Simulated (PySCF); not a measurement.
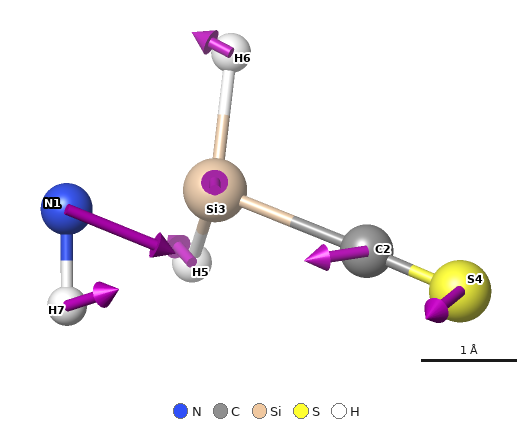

A relaxation of CH₃NSSi. The starting structure is drawn; purple arrows show the displacements, at their true length. The two geometries are superimposed by the best rigid fit.

A ball-and-stick model, seen from a free direction.



These are results of RKS PBE-D4/def2-SVP, density fitting (PySCF), not measurements. 

> Which element moves most?

Nitrogen: up to 1.29 Å, against 0.79 Å for sulfur.

> What did the optimiser do to the structure, and how much energy did it gain?

The atom that moves furthest after the best rigid fit is N1 (1.29 Å). Largest moves by element: N 1.29 Å, S 0.79 Å, H 0.73 Å, C 0.72 Å, Si 0.46 Å. Among the contacts that change: N1–C2 3.273 → 1.353 Å, C2–S4 1.152 → 1.626 Å, Si3–S4 3.003 → 3.462 Å, N1–Si3 2.119 → 1.775 Å. New bonds form, among them: N1–C2 (3.27 → 1.35 Å). Among the angles between lasting bonds that change: Si3–C2–S4 178.8° → 157.4°, C2–Si3–H5 105.9° → 123.7°, C2–Si3–H6 107.7° → 123.7°. After 43 geometry steps the energy has fallen by 12.947 eV.

Run time: the PySCF run behind this (7 atoms in its input) took 8.7 min on 2 threads of virtual AMD Turin. The host was shared with other jobs, which can slow a run.
